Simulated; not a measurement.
A series of calculations on C$_{2}$H$_{6}$N

## 1. Relaxation

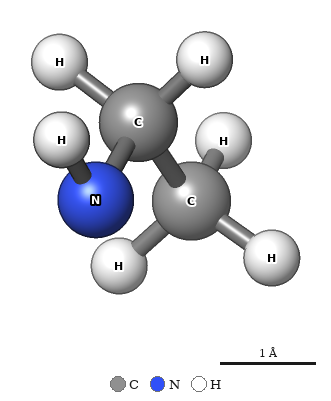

This is the input geometry for a constrained relaxation of C$_{2}$H$_{6}$N (multiplicity 2). A ball-and-stick model, seen from a free direction.

These are results of UKS PBE0-D4/def2-TZVP, not measurements.

Input
```yaml
crystal:
  periodic: [false, false, false]
  atoms:
    - {symbol: C, position_ang: [-0.555657, 0.652841, -0.582913]}
    - {symbol: C, position_ang: [0.399840, -0.325650, 0.066965]}
    - {symbol: N, position_ang: [0.044363, -0.604053, 1.424459]}
    - {symbol: H, position_ang: [-1.572221, 0.254683, -0.576245]}
    - {symbol: H, position_ang: [-0.270384, 0.854054, -1.618037]}
    - {symbol: H, position_ang: [-0.563112, 1.598288, -0.036972]}
    - {symbol: H, position_ang: [1.433623, 0.059505, 0.025947]}
    - {symbol: H, position_ang: [0.433923, -1.192771, -0.461426]}
    - {symbol: H, position_ang: [0.735270, -1.268119, 1.786871]}
basis:
  gaussian: {orbitals: def2-TZVP}
magnetization: {spin_polarized: true, initial_magnetization: 1}
hamiltonian: {xc: pbe0, dispersion: d4}
relax: {f_tol: 0.005, max_steps: 200, constraints: [{distance: [1, 7]}]}
```

### What does the optimiser find from here?

The largest move after the best rigid fit is that of N3, 0.035 Å. Largest moves by element: N 0.035 Å, H 0.032 Å, C 0.007 Å. Among the contacts that change: C2–N3 1.431 → 1.436 Å. Over 5 geometry steps the energy falls by 0.06 kcal/mol. The largest force component goes from 0.15 to 0.0017 eV/Å.

Final geometry:

```xyz
9

C    -0.5558    0.6516   -0.5833
C     0.4029   -0.3299    0.0619
N     0.0639   -0.5774    1.4354
H    -1.5722    0.2524   -0.5764
H    -0.2738    0.8550   -1.6191
H    -0.5636    1.5956   -0.0356
H     1.4314    0.0733    0.0249
H     0.4388   -1.2010   -0.4598
H     0.7139   -1.2908    1.7806
```

## 2. Relaxation

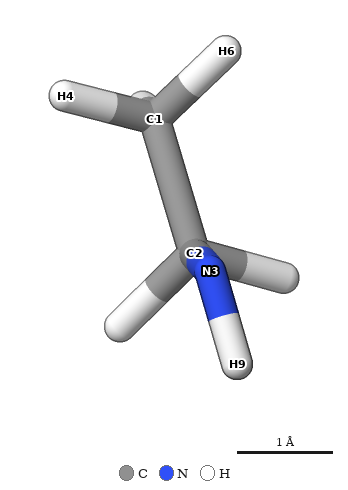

Starting structure of C2H6N (multiplicity 2). Style: stick. Shown from a free direction.

Theory: UKS PBE0-D4/def2-TZVP.

Input file:
```yaml
crystal:
  periodic: [false, false, false]
  atoms:
    - {symbol: C, position_ang: [-0.555657, 0.652841, -0.582913]}
    - {symbol: C, position_ang: [0.399840, -0.325650, 0.066965]}
    - {symbol: N, position_ang: [0.044363, -0.604053, 1.424459]}
    - {symbol: H, position_ang: [-1.572221, 0.254683, -0.576245]}
    - {symbol: H, position_ang: [-0.270384, 0.854054, -1.618037]}
    - {symbol: H, position_ang: [-0.563112, 1.598288, -0.036972]}
    - {symbol: H, position_ang: [1.433623, 0.059505, 0.025947]}
    - {symbol: H, position_ang: [0.439190, -1.326765, -0.543076]}
    - {symbol: H, position_ang: [0.735270, -1.268119, 1.786871]}
basis:
  gaussian: {orbitals: def2-TZVP}
magnetization: {spin_polarized: true, initial_magnetization: 1}
hamiltonian: {xc: pbe0, dispersion: d4}
relax: {f_tol: 0.005, max_steps: 200, constraints: [{distance: [1, 7]}]}
```

**What does the optimiser find from here?**

The largest move after the best rigid fit is that of N3, 0.026 Å. By element the largest moves are N 0.026 Å, H 0.022 Å, C 0.007 Å. Near-neighbour distances that change, for instance: C2–N3 1.431 → 1.425 Å. After 4 accepted moves (5 points after the start) the energy has fallen by 0.002 eV. Largest force component: 0.13 eV/Å at the start, 0.0022 eV/Å at the end. The line search rejected the trial step at point 3 of the run, counted from 0.

The structure at the end:

```xyz
9

C    -0.5556    0.6535   -0.5825
C     0.3981   -0.3209    0.0721
N     0.0316   -0.6245    1.4155
H    -1.5719    0.2554   -0.5758
H    -0.2677    0.8527   -1.6171
H    -0.5635    1.6005   -0.0385
H     1.4360    0.0488    0.0253
H     0.4350   -1.3190   -0.5430
H     0.7488   -1.2518    1.7910
```

## 3. Scan

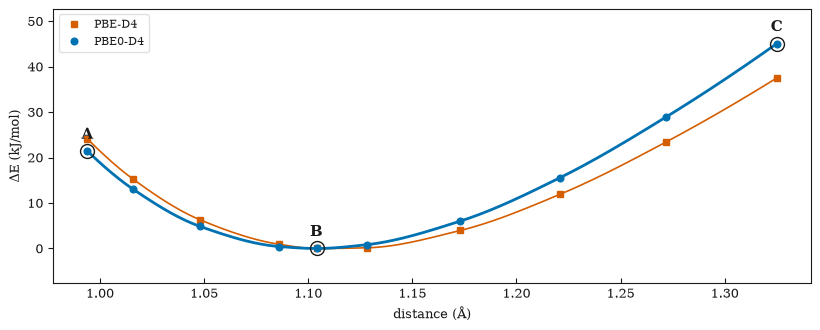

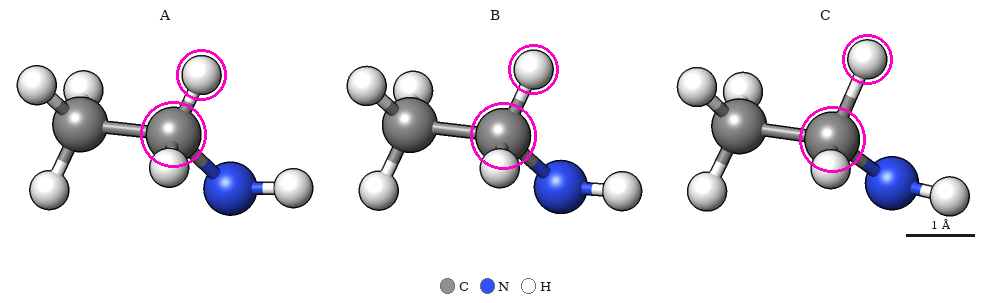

A scan of C2H6N (multiplicity 2): one C–H bond length is varied, with all other coordinates relaxed. The lettered frames are marked on the plot, at the values of PBE0-D4. The picture is a ball-and-stick view, seen from a free direction. The ringed atoms are those of the scanned coordinate.

Computed with an electronic-structure code: PBE0-D4, PBE-D4, basis def2-TZVPP, on geometries relaxed under the constraint at PBE0-D4/def2-TZVP. Energies are counted from the PBE0-D4/def2-TZVP minimum geometry at the same level.

Describe the profile.

With PBE0-D4: the lowest computed point lies at the distance 1.104 Å (0.0 kJ/mol). The curvature at the lowest point is about 30 eV/Å² (4.8 mdyn/Å). The well is steeper on the short side, as for any bond. At 1.325 Å the levels give PBE-D4 37.5 kJ/mol, PBE0-D4 45.1 kJ/mol.

## 4. Scan

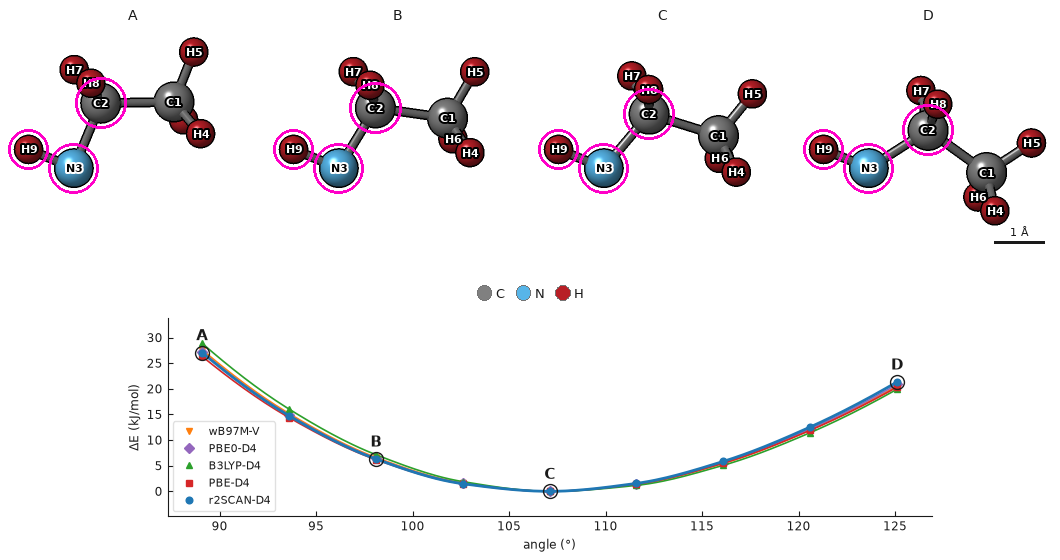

Energy scan for C2H6N (multiplicity 2), in which the C2–N3–H9 angle is varied, with the rest of the molecule carried along rigidly. The lettered frames are marked on the plot, at the values of r2SCAN-D4. The picture is a ball-and-stick view, seen onto the plane of the angle. The ringed atoms are those of the scanned coordinate.

Levels of theory: r2SCAN-D4, PBE-D4, B3LYP-D4, PBE0-D4, wB97M-V (def2-TZVPP), on geometries moved rigidly from the minimum at PBE0-D4/def2-TZVP. Energies are counted from the PBE0-D4/def2-TZVP minimum geometry at the same level.

Describe the profile.

With r2SCAN-D4: of the computed points the lowest is at the angle 107.1°, 0.0 kJ/mol. At the ends of the scan the energy is 27.1 kJ/mol (89.1°) and 21.3 kJ/mol (125.1°). The curvature at the lowest point is about 5.1 eV/rad². At 89.1° the levels give PBE-D4 26.3 kJ/mol, r2SCAN-D4 27.1 kJ/mol, PBE0-D4 27.2 kJ/mol, wB97M-V 27.6 kJ/mol, B3LYP-D4 28.9 kJ/mol.

Time and hardware: 65 timed runs behind this (inputs of 9 atoms) took 0.85 to 8.5 s of wall time each (median 1.4 s), on 4 threads (processor not recorded). The program was a development build.
